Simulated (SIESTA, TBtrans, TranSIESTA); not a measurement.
# Green-function transport: 3 layers of NaF(001) between Nb(100) leads (relaxed at zero bias, lead layers held), part 3 of 4

Which level of theory is enough for the transmission of 3 layers of NaF(001) between Nb(100) leads (relaxed at zero bias, lead layers held)? The current runs along the third cell vector; the first and last atoms are layers of the leads.

SIESTA 5.4.2, TranSIESTA 5.4.2 and TBtrans 5.4.2; PBE, numerical atomic orbitals (DZP), PseudoDojo norm-conserving files converted to PSML; other levels are named step by step (the session's first sound run).

So far. Step 4 (The junction at zero bias): The cycle met its tolerances with 115 electrons missing, so this case is not a sound solution and its transmission is not used. The charge balance is the check that shows it. Step 5 (The junction at zero bias, case periodic cell): Counted from each run's Fermi level, the end layer's on-site energies lie 0.011 eV from those of the bulk electrode, a small step on average.

### 6. Transmission at zero bias

This step: PBE, numerical atomic orbitals (DZP), PseudoDojo norm-conserving files converted to PSML; Hamiltonian of the periodic cell between leads' self-energies (TBtrans 5.4.2).

With the Hamiltonian fixed, the transmission follows on an energy grid along the real axis; no further self-consistency is needed.

TBT.fdf

```
TS.Voltage 0 eV
TBT.HS DEV.TSHS
%block TBT.k
  16 0 0 0.0
  0 16 0 0.0
  0 0 1 0.0
%endblock TBT.k
%block TBT.Contour.line
  from -0.62 eV to 0.62 eV
  delta 0.04 eV
  method mid-rule
%endblock TBT.Contour.line
TBT.T.Bulk true
TBT.DOS.Gf true
TBT.T.Eig 0
TBT.Elecs.Eta 0.0001 eV
%include DEV.fdf
```

On the command line:

```console
> OMP_NUM_THREADS=1 mpirun -n 4 tbtrans TBT.fdf > periodic.tbt0.out
```

The program printed:

```text
[set-up: chosen lines alone; mixer, timer, moment and ruler lines and repeats of a warning are left out throughout]
                           *  WELCOME TO TBtrans  *
reinit: Reading from file TBT.fdf
reinit: System Label: DEV
tbt: Number of transport k-points = 130
tbt: Electronic temperature (reference)             =  300.0000 K
tbt: No applied bias
tbt:           >> Electrodes <<
tbt: >> Left
tbt:   Chemical shift                               =    0.000000 eV
tbt:   Electronic temperature                       =  300.000000 K
tbt:   Electrode self-energy imaginary Eta          =  0.1000E-03 eV
tbt: >> Right
tbt:   Chemical shift                               =    0.000000 eV
tbt:   Electronic temperature                       =  300.000000 K
tbt:   Electrode self-energy imaginary Eta          =  0.1000E-03 eV
ts:              >> TBtrans contour <<
 Left principal cell is perfect!
 Right principal cell is perfect!
Region (11): [A]-device
  [ 5 -- 15 ]
  [ 1 -- 4 ]
  [ 16 -- 19 ]
  [ 12 -- 15 ]
Region (3): [TRI] device region
tbt: [memory] sum of electrode and sparse: 8.708 MB
tbt: Estimated file size of DEV.TBT.nc: 4.867 MB
[...]
Currents (ensure entire Fermi function window):
Left -> Right, V [V] / I [A]:  0.00000     V /  0.00000     A
Left -> Right, V [V] / P [W]:  0.00000     V /  0.00000     W
```

It took 54 s on 4 MPI ranks of Arm Neoverse V2, shared host; peak memory 0.19 GiB.

Numbers from this step:

```
transmission at the Fermi level : 0.002009
open channels of the lead       : 2.680
conductance                     : 0.001794 G₀
conductance per area            : 1.26e12 S/m²
```

One spin. Transmission against energy, zero at the Fermi level:

| energy (eV) | transmission |
| --- | --- |
| -0.600 | 4.0e-4 |
| -0.520 | 3.3e-4 |
| -0.440 | 0.00387 |
| -0.400 | 0.00314 |
| -0.320 | 6.5e-4 |
| -0.240 | 0.00142 |
| -0.200 | 0.00456 |
| -0.120 | 9.2e-4 |
| -0.040 | 0.00166 |
| 0.000 | 0.00201 |
| 0.040 | 0.00189 |
| 0.120 | 0.00177 |
| 0.240 | 0.00748 |
| 0.320 | 0.0151 |
| 0.360 | 0.0279 |
| 0.400 | 0.0190 |
| 0.520 | 0.0242 |
| 0.600 | 0.0280 |

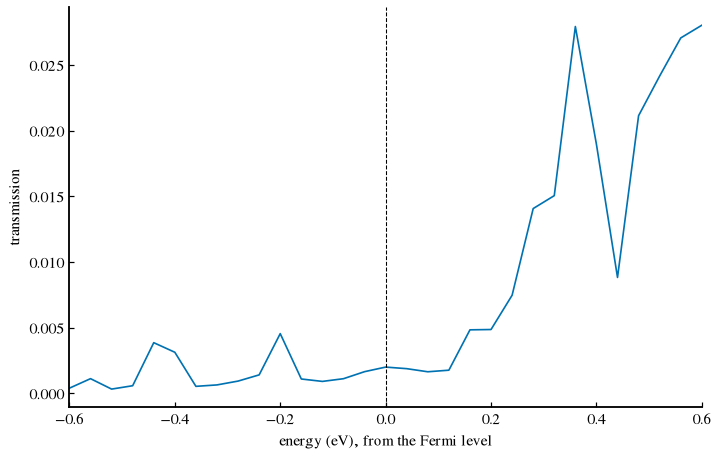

Transmission against energy.

At the mean Fermi level; k in fractions of b1, b2. Transmission by k, the first 40 of 130 rows:

| k1 | k2 | weight | t |
| --- | --- | --- | --- |
| -0.4375 | 0 | 0.007812 | 2.55e-5 |
| -0.375 | 0 | 0.007812 | 7.89e-5 |
| -0.3125 | 0 | 0.007812 | 4.59e-4 |
| -0.25 | 0 | 0.007812 | 3.16e-4 |
| -0.1875 | 0 | 0.007812 | 0.004484 |
| -0.125 | 0 | 0.007812 | 0.1025 |
| -0.0625 | 0 | 0.007812 | 4.67e-4 |
| 0 | 0 | 0.003906 | 5.60e-12 |
| 0.5 | 0 | 0.003906 | 3.02e-5 |
| -0.4375 | 0.0625 | 0.007812 | 9.91e-5 |
| -0.375 | 0.0625 | 0.007812 | 8.65e-5 |
| -0.3125 | 0.0625 | 0.007812 | 2.27e-4 |
| -0.25 | 0.0625 | 0.007812 | 6.55e-5 |
| -0.1875 | 0.0625 | 0.007812 | 7.08e-4 |
| -0.125 | 0.0625 | 0.007812 | 0.007006 |
| -0.0625 | 0.0625 | 0.007812 | 3.25e-5 |
| 0 | 0.0625 | 0.007812 | 4.67e-4 |
| 0.0625 | 0.0625 | 0.007812 | 3.25e-5 |
| 0.125 | 0.0625 | 0.007812 | 0.007006 |
| 0.1875 | 0.0625 | 0.007812 | 7.08e-4 |
| 0.25 | 0.0625 | 0.007812 | 6.55e-5 |
| 0.3125 | 0.0625 | 0.007812 | 2.27e-4 |
| 0.375 | 0.0625 | 0.007812 | 8.65e-5 |
| 0.4375 | 0.0625 | 0.007812 | 9.91e-5 |
| 0.5 | 0.0625 | 0.007812 | 1.42e-4 |
| -0.4375 | 0.125 | 0.007812 | 1.08e-4 |
| -0.375 | 0.125 | 0.007812 | 2.70e-4 |
| -0.3125 | 0.125 | 0.007812 | 8.80e-5 |
| -0.25 | 0.125 | 0.007812 | 6.37e-6 |
| -0.1875 | 0.125 | 0.007812 | 5.10e-6 |
| -0.125 | 0.125 | 0.007812 | 0.001792 |
| -0.0625 | 0.125 | 0.007812 | 0.007006 |
| 0 | 0.125 | 0.007812 | 0.1025 |
| 0.0625 | 0.125 | 0.007812 | 0.007006 |
| 0.125 | 0.125 | 0.007812 | 0.001792 |
| 0.1875 | 0.125 | 0.007812 | 5.10e-6 |
| 0.25 | 0.125 | 0.007812 | 6.37e-6 |
| 0.3125 | 0.125 | 0.007812 | 8.80e-5 |
| 0.375 | 0.125 | 0.007812 | 2.70e-4 |
| 0.4375 | 0.125 | 0.007812 | 1.08e-4 |

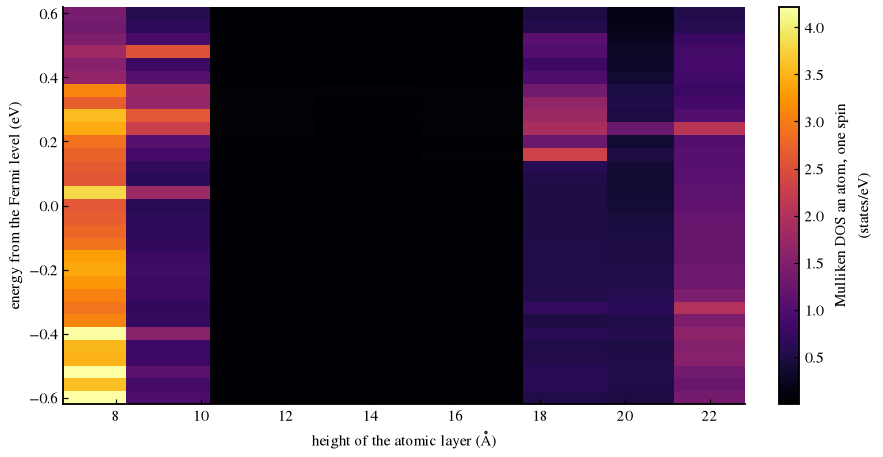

Mulliken DOS an atom, one spin over height of the atomic layer and energy from the Fermi level.

One spin. The open channels of the lead by energy, zero at the Fermi level:

| energy (eV) | open channels of the lead |
| --- | --- |
| -0.600 | 1.95 |
| -0.480 | 2.35 |
| -0.320 | 2.82 |
| -0.200 | 3.21 |
| -0.080 | 3.01 |
| 0.000 | 2.68 |
| 0.080 | 2.51 |
| 0.200 | 2.26 |
| 0.320 | 1.89 |
| 0.480 | 1.63 |
| 0.600 | 1.44 |

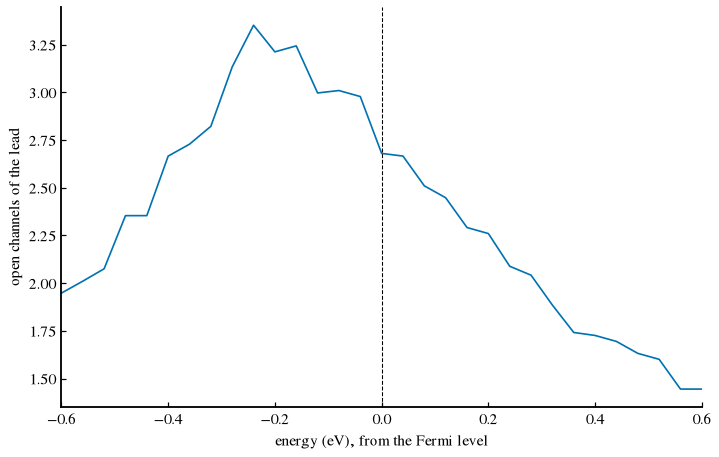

Open channels of the lead, plotted against energy.

One spin; device region. The density of states, device by energy, zero at the Fermi level; read off at these points:

| energy (eV) | density of states, device (states/eV) |
| --- | --- |
| -0.600 | 7.61 |
| -0.520 | 8.20 |
| -0.400 | 8.63 |
| -0.320 | 7.00 |
| -0.240 | 6.45 |
| -0.120 | 5.87 |
| -0.040 | 5.53 |
| 0.000 | 5.34 |
| 0.040 | 7.69 |
| 0.120 | 5.44 |
| 0.160 | 7.62 |
| 0.240 | 11.1 |
| 0.320 | 7.64 |
| 0.400 | 5.00 |
| 0.520 | 4.58 |
| 0.600 | 3.27 |

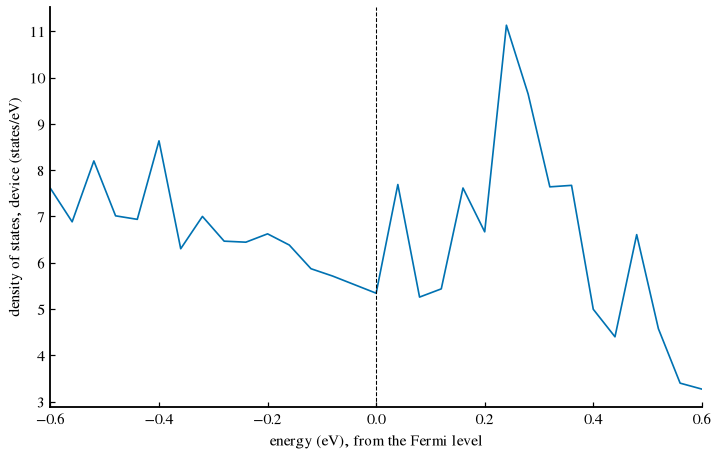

Density of states, device against energy.

The conductance is 0.00179 G0. That is a thermal mean; T at the Fermi level itself gives 0.00201 G0, and T(E) is not smooth near it. The layers next to the electrodes carry up to 2.7 times the density of states of their neighbours, as a mean over the energy window, which a clean join to the bulk electrodes would not give, so these densities of states aren't the junction's own. In two junctions of this kind that were run again with their own Hamiltonian in the electrode layers, the excess vanished and the conductance moved by 4 and 5 % (one of them with a smaller broadening too); single k-points can move more. By hand: With G0 = 2e²/h = 77.48 µS, G = 0.00179 × 77.48 µS = 0.139 µS, a resistance of 7.19 MΩ a cell. Per area that is a resistance of 0.793 Ω µm². The largest transmission lies at k = (-0.12, 0.00), 0.10.

### 7. The junction at zero bias, case basis SZP, periodic cell

This step: PBE, numerical atomic orbitals (SZP), PseudoDojo norm-conserving files converted to PSML; periodic run of the junction (SIESTA 5.4.2).

Changed here: basis SZP, periodic cell. A smaller basis is cheaper as a rule and a larger one more complete; the conductance shows what that is worth. The electrode was run again at this level first.

DEV.fdf

```
SystemLabel DEV
NumberOfAtoms 19
NumberOfSpecies 3
%block ChemicalSpeciesLabel
  1 41 Nb
  2 9 F
  3 11 Na
%endblock ChemicalSpeciesLabel
LatticeConstant 1.0 Ang
%block LatticeVectors
  3.320000 0.000000 0.000000
  0.000000 3.320000 0.000000
  0.000000 0.000000 29.520000
%endblock LatticeVectors
AtomicCoordinatesFormat Ang
%block AtomicCoordinatesAndAtomicSpecies
  0.000000 0.000000 0.830000 1
  1.660000 1.660000 2.490000 1
  0.000000 0.000000 4.150000 1
  1.660000 1.660000 5.810000 1
  0.000000 -0.000000 7.500204 1
  1.660000 1.660000 8.970407 1
  1.660000 1.660000 11.501320 2
  -0.000000 -0.000000 11.481174 3
  -0.000000 0.000000 13.934065 2
  1.660000 1.660000 13.936360 3
  1.660000 1.660000 16.348348 2
  -0.000000 -0.000000 16.356883 3
  1.660000 1.660000 18.846369 1
  0.000000 0.000000 20.320312 1
  1.660000 1.660000 22.000549 1
  0.000000 0.000000 23.710000 1
  1.660000 1.660000 25.370000 1
  0.000000 0.000000 27.030000 1
  1.660000 1.660000 28.690000 1
%endblock AtomicCoordinatesAndAtomicSpecies
XC.Functional GGA
XC.Authors PBE
PAO.BasisSize SZP
PAO.EnergyShift 0.01 Ry
PAO.SplitNorm 0.15
Mesh.Cutoff 300 Ry
ElectronicTemperature 300 K
Spin non-polarized
MaxSCFIterations 200
SCF.MustConverge true
SCF.DM.Tolerance 0.0001
SCF.H.Tolerance 0.001 eV
SCF.Mixer.Method Pulay
SCF.Mixer.Weight 0.05
SCF.Mixer.History 10
WriteMullikenPop 1
%block kgrid.MonkhorstPack
  8 0 0 0.0
  0 8 0 0.0
  0 0 2 0.0
%endblock kgrid.MonkhorstPack
%block TS.Elecs
  Left
  Right
%endblock TS.Elecs
%block TS.Elec.Left
  HS ELEC.TSHS
  DM-init bulk
  chemical-potential Left
  semi-inf-direction -A3
  electrode-position 1
  bulk true
  Eta 0.0001 eV
  Out-of-core true
  tbt.Out-of-core false
%endblock TS.Elec.Left
%block TS.Elec.Right
  HS ELEC.TSHS
  DM-init bulk
  chemical-potential Right
  semi-inf-direction +A3
  electrode-position end -1
  bulk true
  Eta 0.0001 eV
  Out-of-core true
  tbt.Out-of-core false
%endblock TS.Elec.Right
%block TS.ChemPots
  Left
  Right
%endblock TS.ChemPots
%block TS.ChemPot.Left
  mu V/2
  contour.eq
    begin
      C-Left
      T-Left
    end
%endblock TS.ChemPot.Left
%block TS.Contour.C-Left
  part circle
  from -80.0 eV + V/2 to -10 kT + V/2
  points 40
  method g-legendre
%endblock TS.Contour.C-Left
%block TS.Contour.T-Left
  part tail
  from prev to inf
  points 10
  method g-fermi
%endblock TS.Contour.T-Left
%block TS.ChemPot.Right
  mu -V/2
  contour.eq
    begin
      C-Right
      T-Right
    end
%endblock TS.ChemPot.Right
%block TS.Contour.C-Right
  part circle
  from -80.0 eV - V/2 to -10 kT - V/2
  points 40
  method g-legendre
%endblock TS.Contour.C-Right
%block TS.Contour.T-Right
  part tail
  from prev to inf
  points 10
  method g-fermi
%endblock TS.Contour.T-Right
TS.Elecs.Neglect.Principal true
TS.Contours.Eq.Pole 2.5 eV
%block TS.Contours.nEq
  neq
%endblock TS.Contours.nEq
%block TS.Contour.nEq.neq
  part line
  from -|V|/2 - 5 kT to |V|/2 + 5 kT
  delta 0.02 eV
  method mid-rule
%endblock TS.Contour.nEq.neq
Diag.ParallelOverK true
SaveElectrostaticPotential true
DM.UseSaveDM true
SolutionMethod diagon
TS.HS.Save true
```

On the command line:

```console
> OMP_NUM_THREADS=1 mpirun -n 4 siesta DEV.fdf > szp.scf0.out
```

The program printed:

```text
[...]
initatomlists: Number of atoms, orbitals, and projectors:     19   220   297
siesta: k-grid: Number of k-points = 77
Attempting to read DM from file... Failed...
InitMesh: MESH = 36 x 36 x 320 = 414720
[...]
iscf     Eharris(eV)        E_KS(eV)     FreeEng(eV)     dDmax    Ef(eV) dHmax(eV)
[...]
scf:   26   -27768.609970   -27768.609964   -27768.652894  0.000073 -3.861204  0.003427
   scf:   27   -27768.609982   -27768.609973   -27768.652894  0.000040 -3.861106  0.001636
   scf:   28   -27768.609976   -27768.609974   -27768.652894  0.000026 -3.861081  0.001184
   scf:   29   -27768.609975   -27768.609974   -27768.652895  0.000067 -3.861084  0.000575
[...]
SCF Convergence by DM+H criterion
max |DM_out - DM_in|         :     0.0000668049
max |H_out - H_in|      (eV) :     0.0005751790
SCF cycle converged after 29 iterations
siesta:         Total =  -27768.609974
siesta:         Fermi =      -3.861084
Job completed
```

It took 59 s on 4 MPI ranks; peak memory 1 GiB.

The potential energy less E_F, planar mean oscillates, so the rows of the table below give means over windows of 2 Å about each position, cut where the curve ends. Its first 14 maxima inside the range that stand out by 2 % of the span (Å: eV): 1.7: -6.10, 3.3: -6.08, 5.0: -6.17, 6.7: -5.94, 8.2: -9.34, 10.4: 0.118, 12.7: -0.162, 15.1: -0.280, 17.4: 0.0259, 19.6: -9.31, 21.1: -5.92, 22.9: -5.50, 24.5: -6.09, 26.2: -6.10. Its first 14 minima: 0.8: -24.1, 2.5: -24.1, 4.2: -24.1, 5.8: -24.2, 7.5: -24.2, 8.9: -24.6, 11.5: -13.6, 13.9: -13.9, 16.3: -13.7, 18.8: -24.5, 20.3: -24.3, 22.0: -24.0, 23.7: -24.1, 25.4: -24.1.

Electrostatic, planar mean. Potential energy less E_F, planar mean against z; means over each step:

| z (Å) | potential energy less E_F, planar mean (eV) |
| --- | --- |
| 0 | -15.6 |
| 2 | -14.5 |
| 4 | -13.1 |
| 6 | -13.1 |
| 8 | -17.1 |
| 10 | -5.74 |
| 12 | -4.99 |
| 14 | -5.46 |
| 16 | -5.26 |
| 18 | -7.77 |
| 20 | -15.7 |
| 22 | -12.8 |
| 24 | -13.4 |
| 26 | -15.2 |
| 28 | -15.4 |

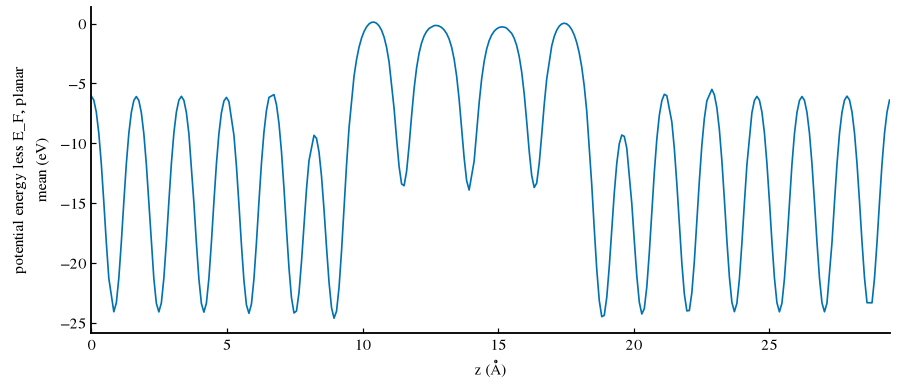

Potential energy less E_F, planar mean against z.

Counted from each run's Fermi level, the end layer's on-site energies lie 0.011 eV from those of the bulk electrode, a small step on average.

### 8. T(E) at 0 V

This step: PBE, numerical atomic orbitals (SZP), PseudoDojo norm-conserving files converted to PSML; Hamiltonian of the periodic cell between leads' self-energies (TBtrans 5.4.2).

TBT.fdf is that of step 6.

On the command line:

```console
> OMP_NUM_THREADS=1 mpirun -n 4 tbtrans TBT.fdf > szp.tbt0.out
```

The program printed:

```text
[set-up: chosen lines alone; mixer, timer, moment and ruler lines and repeats of a warning are left out throughout]
                           *  WELCOME TO TBtrans  *
reinit: Reading from file TBT.fdf
reinit: System Label: DEV
tbt: Number of transport k-points = 130
tbt: Electronic temperature (reference)             =  300.0000 K
tbt: No applied bias
tbt:           >> Electrodes <<
tbt: >> Left
tbt:   Chemical shift                               =    0.000000 eV
tbt:   Electronic temperature                       =  300.000000 K
[...]
tbt:   Chemical shift                               =    0.000000 eV
tbt:   Electronic temperature                       =  300.000000 K
tbt:   Electrode self-energy imaginary Eta          =  0.1000E-03 eV
ts:              >> TBtrans contour <<
 Left principal cell is perfect!
 Right principal cell is perfect!
Region (11): [A]-device
  [ 5 -- 15 ]
  [ 1 -- 4 ]
  [ 16 -- 19 ]
  [ 12 -- 15 ]
Region (3): [TRI] device region
tbt: [memory] sum of electrode and sparse: 4.822 MB
tbt: Estimated file size of DEV.TBT.nc: 3.437 MB
[...]
Currents (ensure entire Fermi function window):
Left -> Right, V [V] / I [A]:  0.00000     V /  0.00000     A
Left -> Right, V [V] / P [W]:  0.00000     V /  0.00000     W
```

Elapsed: 20 s, on 4 MPI ranks; peak memory 0.19 GiB.

One spin. Table of transmission by energy, zero at the Fermi level:

| energy (eV) | transmission |
| --- | --- |
| -0.600 | 3.6e-4 |
| -0.520 | 0.00862 |
| -0.480 | 3.4e-4 |
| -0.400 | 0.0135 |
| -0.320 | 8.3e-4 |
| -0.200 | 0.00701 |
| -0.080 | 0.00133 |
| 0.000 | 0.00274 |
| 0.080 | 0.00196 |
| 0.200 | 0.00725 |
| 0.240 | 0.0141 |
| 0.320 | 0.0303 |
| 0.360 | 0.0304 |
| 0.480 | 0.0191 |
| 0.600 | 0.0267 |

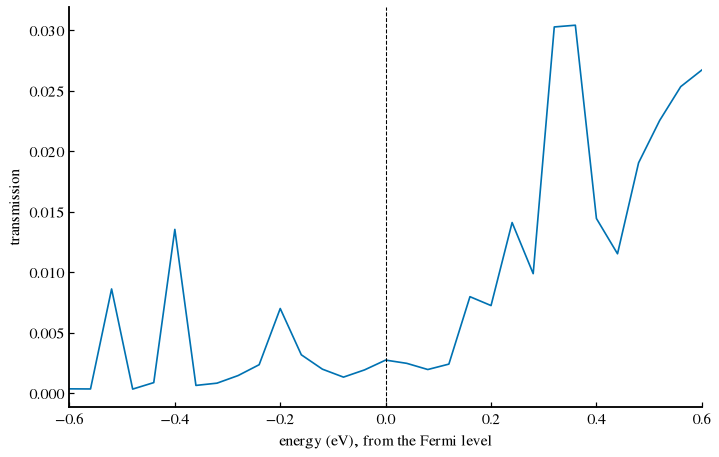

Transmission, plotted against energy.

The conductance is 0.00233 G0, 30 % over that of the case periodic cell. That is a thermal mean; T at the Fermi level itself gives 0.00274 G0, and T(E) is not smooth near it. The layers next to the electrodes carry up to 3.1 times the density of states of their neighbours, as a mean over the energy window, which a clean join to the bulk electrodes would not give, so these densities of states aren't the junction's own. In two junctions of this kind that were run again with their own Hamiltonian in the electrode layers, the excess vanished and the conductance moved by 4 and 5 % (one of them with a smaller broadening too); single k-points can move more. Per area that is a resistance of 0.611 Ω µm².

### 9. The junction at zero bias, case functional LDA, periodic cell

This step: LDA, numerical atomic orbitals (DZP), PseudoDojo norm-conserving files converted to PSML; periodic run of the junction (SIESTA 5.4.2).

Changed here: functional LDA, periodic cell. The functional moves the levels of the channel against the Fermi level. The electrode was run again at this level first.

DEV.fdf, as its differences from that of step 7:

```diff
@@ -36,5 +36,5 @@
 %endblock AtomicCoordinatesAndAtomicSpecies
-XC.Functional GGA
-XC.Authors PBE
-PAO.BasisSize SZP
+XC.Functional LDA
+XC.Authors PW92
+PAO.BasisSize DZP
 PAO.EnergyShift 0.01 Ry
```

On the command line:

```console
> OMP_NUM_THREADS=1 mpirun -n 4 siesta DEV.fdf > lda.scf0.out
```

The program printed:

```text
[...]
initatomlists: Number of atoms, orbitals, and projectors:     19   313   297
siesta: k-grid: Number of k-points = 77
Attempting to read DM from file... Failed...
InitMesh: MESH = 36 x 36 x 320 = 414720
[...]
iscf     Eharris(eV)        E_KS(eV)     FreeEng(eV)     dDmax    Ef(eV) dHmax(eV)
[...]
scf:   27   -27778.077603   -27778.077603   -27778.123035  0.000048 -4.179181  0.002677
   scf:   28   -27778.077600   -27778.077602   -27778.123036  0.000071 -4.179246  0.001922
   scf:   29   -27778.077600   -27778.077601   -27778.123036  0.000071 -4.179298  0.001085
   scf:   30   -27778.077601   -27778.077601   -27778.123036  0.000038 -4.179307  0.000862
[...]
SCF Convergence by DM+H criterion
max |DM_out - DM_in|         :     0.0000376350
max |H_out - H_in|      (eV) :     0.0008618100
SCF cycle converged after 30 iterations
siesta:         Total =  -27778.077601
siesta:         Fermi =      -4.179307
Job completed
```

Wall time 1.9 min (4 MPI ranks); peak memory 1.2 GiB.

The potential energy less E_F, planar mean oscillates, so the rows of the table below give means over windows of 2 Å about each position, cut where the curve ends. Its first 14 maxima inside the range that stand out by 2 % of the span (Å: eV): 1.7: -5.81, 3.3: -5.80, 5.0: -5.89, 6.7: -5.66, 8.2: -9.04, 10.4: 0.674, 12.7: 0.795, 15.1: 0.683, 17.4: 0.577, 19.6: -9.01, 21.1: -5.64, 22.9: -5.23, 24.5: -5.80, 26.2: -5.80. Its first 14 minima: 0.8: -23.9, 2.5: -23.9, 4.2: -23.9, 5.8: -24.1, 7.5: -24.0, 8.9: -24.5, 11.5: -13.0, 13.9: -13.2, 16.3: -13.1, 18.8: -24.4, 20.3: -24.1, 22.0: -23.8, 23.7: -23.9, 25.4: -23.9.

Electrostatic, planar mean. Table of potential energy less E_F, planar mean by z; means over each step:

| z (Å) | potential energy less E_F, planar mean (eV) |
| --- | --- |
| 0 | -15.4 |
| 2 | -14.2 |
| 4 | -12.8 |
| 6 | -12.8 |
| 8 | -16.9 |
| 10 | -5.33 |
| 12 | -4.21 |
| 14 | -4.61 |
| 16 | -4.50 |
| 18 | -7.40 |
| 20 | -15.5 |
| 22 | -12.5 |
| 24 | -13.2 |
| 26 | -15.0 |
| 28 | -15.1 |

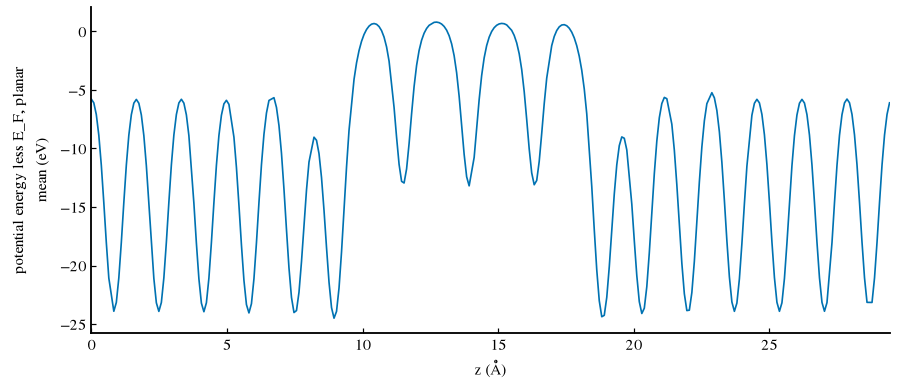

Potential energy less E_F, planar mean against z.

Counted from each run's Fermi level, the end layer's on-site energies lie 0.016 eV from those of the bulk electrode, a small step on average. The largest force on an atom between the electrode layers is 0.43 eV/Å.

[end of part 3 of 4]

[Logs are printed without paths, hosts, clocks, repeated set-up lines and the standing remarks that a program may print on its own settings, such as how far it seeks lower states.]

[Hosts, paths, dates, database ids (printed as entryN), source tags and the programs' standing remarks are cut or masked in the printed files.]

[The hand estimate by Mott's formula is printed only where it lies within 25 % of the full integral.]
